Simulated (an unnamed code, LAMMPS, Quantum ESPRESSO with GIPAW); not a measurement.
# 29Si and 17O NMR of a model of amorphous hafnium silicate, part 3 of 3

LAMMPS, the unnamed code and Quantum ESPRESSO with GIPAW; PBE.

So far. Step 3 (Field gradients): The largest coupling is 4045.2 MHz, on Hf3 (Hf[5]).

## Step 5: Shieldings

Level of this step: DFT, PBE, plane-wave PAW (pslibrary 1.0.0 recipes), scalar-relativistic, GIPAW shieldings (Quantum ESPRESSO with GIPAW).

A weak, long-wave magnetic field induces currents, and the field that they make at each nucleus is its shielding.

The input, nmr.in:

```
&inputgipaw
  job = 'nmr'
  prefix = 'x'
  tmp_dir = './tmp/'
  restart_mode = 'from_scratch'
  verbosity = 'low'
  q_gipaw = 0.01
  spline_ps = .true.
  conv_threshold = 1.0d-12
  use_nmr_macroscopic_shape = .false.
  pawproj(1) = .true.
  pawproj(2) = .true.
  pawproj(3) = .true.
/
```

Started as:

```bash
mpirun -np 4 gipaw.x -in nmr.in > nmr.out
```

What it wrote:

```text
[banner, memory and clock lines left out]
[a note of our patched build left out]

     Parallelizing q-star over 1 images

     IMPORTANT: XC functional enforced from input :
     Exchange-correlation= PBE
                           (   1   4   3   4   0   0   0)
     Any further DFT definition will be discarded
     Please, verify this is what you really want

     Check: negative core charge=   -0.000002
[...]
projs nearly linearly dependent: l=0  n1,n2= 1, 2  s=  0.99147778
[...]
alpha_pv=    121.0342 eV

     spline_ps is .false., expect some extrapolation errors

     q-space interpolation up to    60.00 Rydberg

     GIPAW job: nmr
     NMR macroscopic correction: no
[...]
Computing the magnetic susceptibility     isolve=0    ethr=  0.1000E-11
     Starting from scratch
     k-point #    1 of     4      pool #  1
[...]
End of magnetic susceptibility calculation

     f-sum rule (1st term):
          -195.9311         -0.0065         -0.0113
            -0.0066       -195.9571          0.0019
            -0.0110          0.0019       -195.9592

     f-sum rule (2nd term):
            -4.1306          0.0060          0.0090
             0.0060         -4.1068         -0.0008
             0.0091         -0.0008         -4.1253

     f-sum rule (should be  -200.0972):
          -200.0617         -0.0005         -0.0023
            -0.0006       -200.0640          0.0012
            -0.0019          0.0011       -200.0846

[... susceptibilities left out ...]
     Contributions to the NMR chemical shifts: -------------------------------

     Macroscopic shape contribution in ppm:                    0.00
             0.0000          0.0000          0.0000
             0.0000          0.0000          0.0000
             0.0000          0.0000          0.0000

     Core contribution in ppm:

     Atom  1  Hf  pos: (  0.058926  0.082250  0.189430)  core sigma:        8993.60
     Atom  2  Hf  pos: (  0.369744  1.041470  0.530684)  core sigma:        8993.60
     Atom  3  Hf  pos: (  0.115657  0.687875  0.190410)  core sigma:        8993.60
     Atom  4  Si  pos: (  0.372007  0.753360  0.884766)  core sigma:         837.79
     Atom  5  Si  pos: (  0.874170  0.281672  0.808425)  core sigma:         837.79
     Atom  6  Si  pos: (  0.720053  0.533950  0.232898)  core sigma:         837.79
     Atom  7  Si  pos: (  0.951125  0.582729  0.538831)  core sigma:         837.79
     Atom  8  Si  pos: (  0.446321  0.350112  0.788144)  core sigma:         837.79
     Atom  9  Si  pos: (  0.839654  1.002568  0.573600)  core sigma:         837.79
     Atom 10  Si  pos: (  0.689427  0.876917  0.069890)  core sigma:         837.79
     Atom 11  Si  pos: (  0.479534  0.208710  0.094219)  core sigma:         837.79
     Atom 12  O   pos: (  0.897664  0.082830  0.715181)  core sigma:         271.07
     Atom 13  O   pos: (  0.116309  0.578078  0.438245)  core sigma:         271.07
     Atom 14  O   pos: (  0.409327  0.564712  0.780802)  core sigma:         271.07
     Atom 15  O   pos: (  0.352054  0.267171  0.971230)  core sigma:         271.07
     Atom 16  O   pos: (  0.661084  0.324323  0.812260)  core sigma:         271.07
[...]
Atom 33  O   pos: (  0.565553  0.843347  0.954634)  core sigma:         271.07

     Bare contribution in ppm:

     Atom  1  Hf  pos: (  0.058926  0.082250  0.189430)  bare sigma:          17.46
[...]
Atom  2  Hf  pos: (  0.369744  1.041470  0.530684)  bare sigma:          23.41
[...]
Atom  3  Hf  pos: (  0.115657  0.687875  0.190410)  bare sigma:          18.16
[...]
Atom  4  Si  pos: (  0.372007  0.753360  0.884766)  bare sigma:         -25.09
[...]
Atom  5  Si  pos: (  0.874170  0.281672  0.808425)  bare sigma:         -25.22
[...]
Atom  9  Si  pos: (  0.839654  1.002568  0.573600)  Total sigma:         439.59
[...]
Si      9    anisotropy:     18.59    eta:    0.7692
[...]
Atom 10  Si  pos: (  0.689427  0.876917  0.069890)  Total sigma:         420.33
[...]
Si     10    anisotropy:    -19.33    eta:    0.9405
[...]
Atom 11  Si  pos: (  0.479534  0.208710  0.094219)  Total sigma:         431.91
[...]
Si     11    anisotropy:     23.95    eta:    0.4946
[...]
Atom 12  O   pos: (  0.897664  0.082830  0.715181)  Total sigma:         204.13
[...]
O      12    anisotropy:     75.72    eta:    0.1483
[...]
Atom 13  O   pos: (  0.116309  0.578078  0.438245)  Total sigma:          33.23
[...]
O      13    anisotropy:    207.50    eta:    0.7047
[...]
Atom 14  O   pos: (  0.409327  0.564712  0.780802)  Total sigma:         211.95
[...]
O      14    anisotropy:     76.83    eta:    0.1354
[...]
Atom 15  O   pos: (  0.352054  0.267171  0.971230)  Total sigma:         198.43
[...]
O      15    anisotropy:     57.79    eta:    0.4570
[...]
Atom 16  O   pos: (  0.661084  0.324323  0.812260)  Total sigma:         204.50
[...]
O      16    anisotropy:     84.46    eta:    0.0052
[...]
Atom 17  O   pos: (  0.895650  0.536909  0.105148)  Total sigma:          17.78
[...]
O      17    anisotropy:    197.84    eta:    0.5304
[...]
Atom 18  O   pos: ( -0.004055  0.223702 -0.022552)  Total sigma:          36.31
[...]
O      18    anisotropy:    289.02    eta:    0.1394
[...]
Atom 19  O   pos: (  0.296126  0.892094  0.733498)  Total sigma:          37.62
[...]
O      19    anisotropy:    305.75    eta:    0.1894
[...]
Atom 20  O   pos: (  0.768863  0.499844  0.442570)  Total sigma:         186.18
[...]
O      20    anisotropy:    -44.27    eta:    0.3168
[...]
Atom 21  O   pos: (  0.915510  0.891635  0.078332)  Total sigma:          75.68
[...]
O      21    anisotropy:     43.43    eta:    0.4636
[...]
Atom 22  O   pos: (  0.618580  0.037969  0.094065)  Total sigma:         199.69
[...]
O      22    anisotropy:     73.29    eta:    0.2257
[...]
Atom 23  O   pos: (  0.315294  0.182914  0.238934)  Total sigma:          76.77
[...]
O      23    anisotropy:    121.45    eta:    0.5551
[...]
Atom 24  O   pos: (  0.624061  0.999106  0.534529)  Total sigma:          34.08
[...]
O      24    anisotropy:    355.62    eta:    0.1584
[...]
Atom 25  O   pos: ( -0.063781  0.083135  0.418470)  Total sigma:          25.46
[...]
O      25    anisotropy:    316.97    eta:    0.4406
[...]
Atom 26  O   pos: (  0.626012  0.734162  0.223403)  Total sigma:         177.97
[...]
O      26    anisotropy:     41.05    eta:    0.4179
[...]
Atom 27  O   pos: (  0.215224  0.909148  0.316342)  Total sigma:        -127.31
[...]
O      27    anisotropy:    166.10    eta:    0.6311
[...]
Atom 28  O   pos: (  0.911341  0.795172  0.592848)  Total sigma:         204.18
[...]
O      28    anisotropy:     77.00    eta:    0.2435
[...]
Atom 29  O   pos: (  0.367964  0.238834  0.618728)  Total sigma:          56.93
[...]
O      29    anisotropy:    265.71    eta:    0.0422
[...]
Atom 30  O   pos: (  0.980538  0.450137  0.712050)  Total sigma:         213.96
[...]
O      30    anisotropy:     70.48    eta:    0.3141
[...]
Atom 31  O   pos: (  0.581126  0.385817  0.161966)  Total sigma:         217.86
[...]
O      31    anisotropy:     87.12    eta:    0.0319
[...]
Atom 32  O   pos: (  0.237849  0.721529  1.055781)  Total sigma:          79.59
[...]
O      32    anisotropy:    295.04    eta:    0.1691
[...]
Atom 33  O   pos: (  0.565553  0.843347  0.954634)  Total sigma:         196.04
[...]
O      33    anisotropy:     67.39    eta:    0.0385
[...]
```

This build of gipaw.x prints that it isn't audited and that its numbers are no references by themselves.

The f-sum rule, a check on cutoff and mesh, is missed by at most 0.035 electrons on its diagonal, or 0.001 an atom.

## Step 6: NMR parameters atom by atom

To read the numbers as a spectroscopist would, each atom is sorted by its first and second neighbours.

To turn shieldings into shifts, lines fitted to measured solids are used. 29Si: δ = (307.6 − σ) / 1.246, zero at TMS, fitted to 11 measured sites in Al2Si2O5(OH)4, Al2SiO5, BaSiO3, Li2Si2O5, LiAlSi2O6, Mg3Si4O10(OH)2, Na2Si2O5, SiO2 and SrLi2SiO4 and others, with a scatter of 1.4 ppm (standard error over the points kept). Those crystals were relaxed in atoms and cell by the unnamed code on the PAW set used for this model (soft_1). The σ that goes into the line is σ_iso plus the shape term of a spherical sample, 6.6 ppm here. The silicon line rests on four-coordinate oxides alone. Of the shifts, some of 29Si (fitted from -108.5 to -68 ppm) lie beyond the fitted range, where the error can exceed the scatter.

The shieldings hold no macroscopic shape term. Neighbours count within bond cut-offs, each next neighbour once, also across a shared edge; Qn counts bridges to any network cation, and angles are those at anions between two network cations; modifiers count anions within a fixed reach (Li 2.6, Na and Ca 3.0, Sr 3.2, Ba 3.4, K 3.45 Å to O), and bonds to H stay out of an anion's mean; (×n) marks like atoms. Qn is a tetrahedron with n bridging anions; a number in brackets is a coordination number. C_Q is for 17O and 177Hf.

| atom | surroundings | further | mean bond (Å) | bridge angle (°) | σ_iso (ppm) | span (ppm) | δ_iso (ppm) | C_Q (MHz) | η_Q |
| --- | --- | --- | --- | --- | --- | --- | --- | --- | --- |
| Hf1 | Hf[5] | next 2 Hf, 4 Si (an anion bridges three) (a shared edge) | 2.037 | 151 | 4600 | 2097 | - | -3734.8 | 0.89 |
| Hf2 | Hf[5] | next 2 Hf, 4 Si (an anion bridges three) (a shared edge) | 2.086 | 151 | 4884 | 529 | - | 1540.1 | 0.47 |
| Hf3 | Hf[5] | next 2 Hf, 4 Si (an anion bridges three) (a shared edge) | 2.050 | 141 | 4683 | 1964 | - | 4045.2 | 0.50 |
| Si4 | Q4 | next 2 Hf, 2 Si | 1.644 | 150 | 434.6 | 31.6 | -107.2 | - | - |
| Si5 | Q4 | next 1 Hf, 3 Si | 1.634 | 151 | 438.2 | 25.6 | -110.1 | - | - |
| Si6 | Q4 | next 1 Hf, 3 Si | 1.625 | 134 | 420.6 | 27.5 | -96.0 | - | - |
| Si7 | Q4 | next 1 Hf, 3 Si | 1.647 | 136 | 427.2 | 47.3 | -101.3 | - | - |
| Si8 | Q4 | next 1 Hf, 3 Si | 1.631 | 149 | 437.6 | 52.4 | -109.6 | - | - |
| Si9 | Q4 | next 2 Hf, 2 Si | 1.639 | 154 | 439.6 | 23.4 | -111.2 | - | - |
| Si10 | Q4 | next 2 Hf, 3 Si (an anion bridges three) | 1.646 | 137 | 420.3 | 25.4 | -95.8 | - | - |
| Si11 | Q4 | next 2 Hf, 3 Si (an anion bridges three) | 1.627 | 151 | 431.9 | 27.9 | -105.1 | - | - |
| O12 | bridging Si-O-Si | - | 1.638 | 143 | 204.1 | 79.5 | - | -6.27 | 0.17 |
| O13 | bridging Hf-O-Si | - | 1.826 | 126 | 33.2 | 256.2 | - | -4.47 | 0.48 |
| O14 | bridging Si-O-Si | - | 1.627 | 150 | 211.9 | 80.3 | - | -6.52 | 0.14 |
| O15 | bridging Si-O-Si | - | 1.637 | 129 | 198.4 | 66.6 | - | -5.48 | 0.43 |
| O16 | bridging Si-O-Si | - | 1.622 | 171 | 204.5 | 84.6 | - | -6.66 | 0.11 |
| O17 | bridging Hf-O-Si | - | 1.809 | 125 | 17.8 | 232.8 | - | -3.09 | 0.39 |
| O18 | bridging Hf-O-Si | - | 1.788 | 154 | 36.3 | 302.5 | - | -3.83 | 0.24 |
| O19 | bridging Hf-O-Si | - | 1.794 | 143 | 37.6 | 325.1 | - | -4.12 | 0.11 |
| O20 | bridging Si-O-Si | - | 1.641 | 123 | 186.2 | 48.9 | - | -4.87 | 0.61 |
| O21 | O on 3 (HfHfSi) | - | 2.002 | - | 75.7 | 50.1 | - | -4.65 | 0.43 |
| O22 | bridging Si-O-Si | - | 1.638 | 156 | 199.7 | 78.8 | - | -6.57 | 0.14 |
| O23 | O on 3 (HfHfSi) | - | 2.035 | - | 76.8 | 143.9 | - | -3.86 | 0.90 |
| O24 | bridging Hf-O-Si | - | 1.778 | 166 | 34.1 | 374.4 | - | -4.32 | 0.09 |
| O25 | bridging Hf-O-Si | - | 1.794 | 148 | 25.5 | 363.5 | - | -4.00 | 0.29 |
| O26 | bridging Si-O-Si | - | 1.642 | 120 | 178.0 | 46.8 | - | -4.74 | 0.67 |
| O27 | O on 3 (HfHfHf) | - | 2.108 | - | -127.3 | 201.0 | - | -2.51 | 0.69 |
| O28 | bridging Si-O-Si | - | 1.652 | 159 | 204.2 | 83.2 | - | -7.20 | 0.19 |
| O29 | bridging Hf-O-Si | - | 1.796 | 144 | 56.9 | 269.5 | - | -4.38 | 0.09 |
| O30 | bridging Si-O-Si | - | 1.646 | 137 | 214.0 | 77.9 | - | -6.51 | 0.12 |
| O31 | bridging Si-O-Si | - | 1.604 | 167 | 217.9 | 88.0 | - | -6.38 | 0.11 |
| O32 | bridging Hf-O-Si | - | 1.817 | 172 | 79.6 | 311.7 | - | -4.42 | 0.19 |
| O33 | bridging Si-O-Si | - | 1.650 | 136 | 196.0 | 68.3 | - | -6.21 | 0.25 |

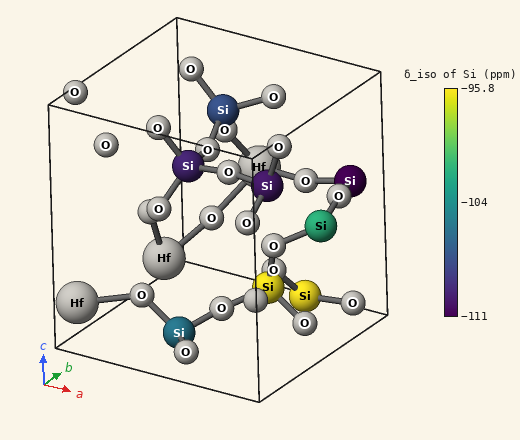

The Si atoms coloured by δ_iso. Bonds to atoms that aren't drawn are left out. Some periodic images of atoms are drawn too.

Gathered by surroundings (P_Q = |C_Q| (1 + η²/3)^½):

| nucleus | surroundings | atoms | scale | mean (ppm) | range (ppm) | mean P_Q (MHz) |
| --- | --- | --- | --- | --- | --- | --- |
| 29Si | Q4 | 8 | δ_iso | -104.5 | -111.2 to -95.8 | - |
| 17O | O on 3 (HfHfHf) | 1 | σ_iso | -127.3 | - | 2.70 |
| 17O | bridging Hf-O-Si | 8 | σ_iso | 40.1 | 17.8 to 79.6 | 4.13 |
| 17O | O on 3 (HfHfSi) | 2 | σ_iso | 76.2 | 75.7 to 76.8 | 4.57 |
| 17O | bridging Si-O-Si | 11 | σ_iso | 201.4 | 178.0 to 217.9 | 6.22 |
| 177Hf | Hf[5] | 3 | σ_iso | 4722 | 4600 to 4884 | 3335.23 |

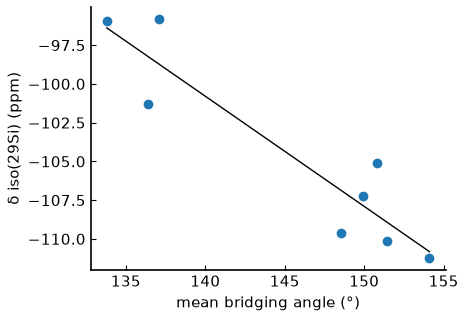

δ_iso of the Q4 sites against their mean bridging angle, with a straight-line fit.

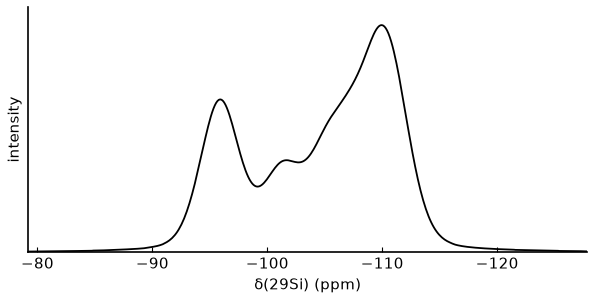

Simulated spectrum: 29Si MAS at 10 kHz, 16.4 T (138.8 MHz), lines broadened by 4 ppm; rigid lattice, with dipolar and J couplings left out. Well-separated maxima, weaker and overlapping ones left out (ppm: height): -95.9: 0.67, -110.0: 1.00.

## Step 7: Result

One setting is changed on the same model to see how far the values hang on it.

Mean and r.m.s. change of σ_iso (ppm) by element against the run above.

| run | Si mean | Si r.m.s. | O mean | O r.m.s. | Hf mean | Hf r.m.s. |
| --- | --- | --- | --- | --- | --- | --- |
| one k-point, (¼, ¼, ¼) | +0.6 | 0.9 | +0.3 | 3.3 | +3.6 | 15.8 |

## Step 8: Results

| Property | Result |
| --- | --- |
| non-bridging anions per network cation | 0.00 |
| 29Si in Q4 | 8 atoms, mean δ_iso -104.5 ppm |
| 17O, O on 3 (HfHfHf) | 1 atom, mean σ_iso -127.3 ppm, mean P_Q 2.70 MHz |
| 17O, bridging Hf-O-Si | 8 atoms, mean σ_iso 40.1 ppm, mean P_Q 4.13 MHz |
| 17O, O on 3 (HfHfSi) | 2 atoms, mean σ_iso 76.2 ppm, mean P_Q 4.57 MHz |
| 17O, bridging Si-O-Si | 11 atoms, mean σ_iso 201.4 ppm, mean P_Q 6.22 MHz |
| 177Hf, Hf with 5 neighbours | 3 atoms, mean σ_iso 4722 ppm, mean P_Q 3335.23 MHz |

**Reading.** The 33 atoms fall into 6 classes of surroundings; 29Si covers δ_iso -111.2 to -95.8 ppm over Q4. Over the 8 sites of class Q4, δ_iso falls with the mean bridging angle, by 0.71 ppm for each degree (correlation -0.92; few points, so a rough guide). The cell grew by 5.6 % in volume. With one k-point, (¼, ¼, ¼) the shieldings of Hf move most, by 15.8 ppm r.m.s. A cell this small, quenched at 20 K/ps, samples local units but gives no reliable shares of them. The swapped cations sit on sites inherited from the quenched model, so the network has not adjusted to them beyond a local relaxation. In tests on four oxide crystals this set-up gave field gradients 4 to 9 % above those of a second PAW code at oxygen, and 6 % below at Al in corundum. Spin-orbit coupling is missing, which matters for the heavy atoms and their light neighbours. Semilocal functionals place the empty d states of Hf too low, which deshields neighbouring O and F too much. The k mesh (2×2×2, shifted) is coarse and was not converged for this cell.

[Banner, clock, file and message-heading lines were taken out of the pw.x and gipaw.x logs.]

[Logs are printed without paths, hosts, clocks, repeated set-up lines and the standing remarks that a program may print on its own settings, such as how far it seeks lower states.]

[Hosts, paths, dates, database ids (printed as entryN), source tags and the programs' standing remarks are cut or masked in the printed files.]

[Where a shifted k mesh is named, it is that of the shielding runs; field gradients and relaxations by the unnamed code can have run on the unshifted mesh.]

[This study's Quantum ESPRESSO runs used a patched development version (8.0dev).]
